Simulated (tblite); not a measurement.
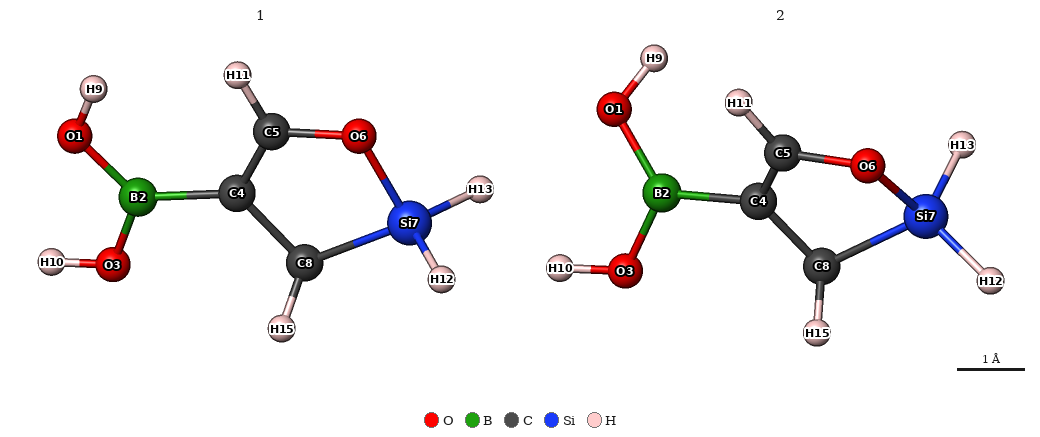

Two geometries of C₃H₇BO₃Si, drawn at one scale. One is the start of a relaxation, the other its converged end. A ball-and-stick model, seen at a tilt.

Computed with GFN2-xTB geometry optimisation, gas phase (tblite). 

**Which of the two is the end point?**

Structure 1 is the relaxed one. The atom that moves furthest after the best rigid fit is an H atom (1.46 Å). Largest moves by element: H 1.46 Å, O 0.72 Å, C 0.52 Å, Si 0.15 Å, B 0.10 Å. Some distances before and after: B–O 1.469 → 1.352 Å, O–Si 1.760 → 1.657 Å, B–O 1.451 → 1.367 Å, C–C 1.265 → 1.333 Å. Among the angles between lasting bonds that change: Si–C–H 104.8° → 114.7°, C–O–Si 104.0° → 112.1°, H–C–H 112.9° → 106.1°. Among other motions, torsion angles change about B–O by about 45°, B–C by about 30°, B–O by about 30°. Over 112 geometry steps the energy falls by 32.0 kcal/mol. The run took 0.76 s on 1 thread of Arm Neoverse V1, with other jobs on the host.
